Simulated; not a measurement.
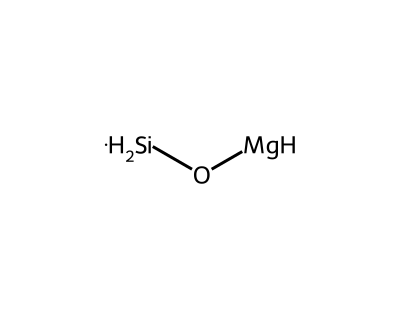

Skeletal drawing of a molecule. State: neutral, doublet.

Question: Transcribe the drawing into SMILES.

Answer: [MgH][O][SiH2]

Question: Give the formula, hydrogens included.

Answer: H3MgOSi.

More results for the same structure follow; atom numbers are the same in all pictures, views and colours differ. The geometry was computed by an optimisation with PBE0-D4/def2-TZVP. No frequency run is at hand to confirm it as a minimum.

Geometry

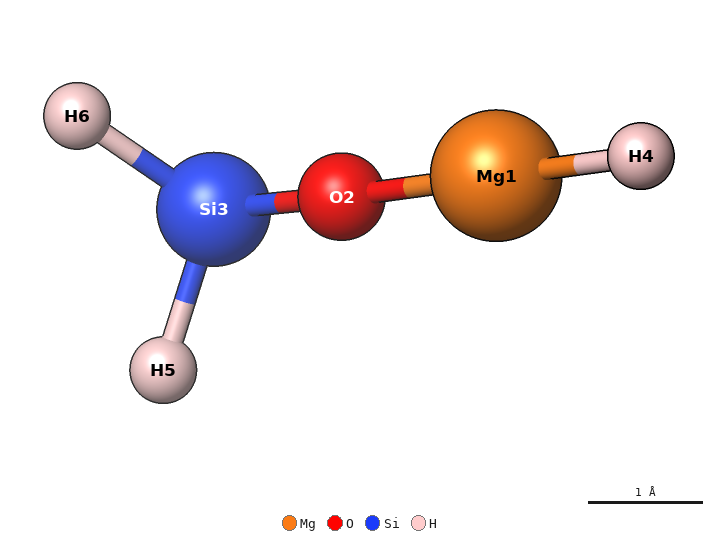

Numbered structure. No frequency run is at hand to confirm it as a minimum.

Give these bond angles: O2–Mg1–H4, Mg1–O2–Si3, O2–Si3–H5, H5–Si3–H6.

```
     angle  degrees
 O2–Mg1–H4    179.9
Mg1–O2–Si3    174.6
 O2–Si3–H5    111.4
 H5–Si3–H6    108.1
```

Electronic properties

No frequency run is at hand to confirm it as a minimum. Method: UHF-CCSD(T), frozen core/def2-TZVPP.

Predict the main results.

- ⟨S²⟩ of the determinant: 0.755
- T1 diagnostic: 0.013

Charges

The questions are on Mulliken charges. No frequency run is at hand to confirm it as a minimum. Properties computed with UKS PBE0-D4/def2-TZVP.

Question: Which atom carries the highest charge (most positive or least negative)?

Answer: Mg1 (0.69 e).

Question: And the lowest?

Answer: O2 (−0.61 e).

Give the Mulliken charges atom by atom.

```json
{"atom": "Mg1", "value (e)": "0.69"}
{"atom": "O2", "value (e)": "−0.61"}
{"atom": "Si3", "value (e)": "0.14"}
{"atom": "H4", "value (e)": "−0.13"}
{"atom": "H5", "value (e)": "−0.04"}
{"atom": "H6", "value (e)": "−0.04"}
```

Dipole moment

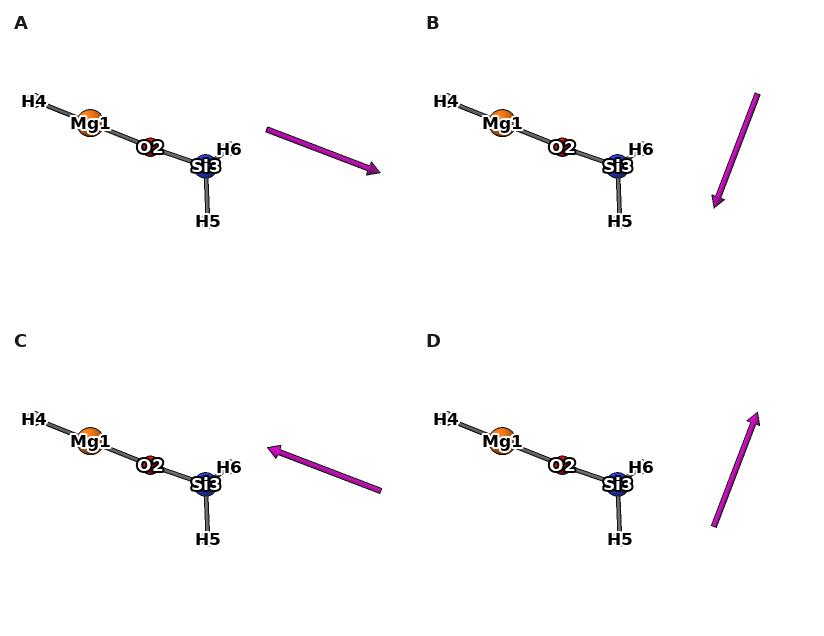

The same molecule four times, each with an arrow. No frequency run is at hand to confirm it as a minimum. Level of theory: UKS PBE0-D4/def2-TZVP.

Question: Which arrow points along the dipole moment, from the negative to the positive end?

Answer: C. The dipole moment is 1.68 D; it points from the side of H5, H6 to the side of H4 (the outermost atoms at the two ends).

Mulliken values depend strongly on the basis set and can even reverse the polarity of a bond.

Wall times with 6 atoms in the input: PBE0-D4/def2-TZVP relaxation, 34 s; CCSD(T)/def2-TZVPP, 90 s. They ran on 2 threads of Arm Neoverse V2. Launch command: `dft run in.yaml --threads 2 --pin off --events-out ev --progress --plain --max-ram 4352MiB`. This isn't a like-for-like benchmark. The hosts were shared with other jobs. The program was a development build.
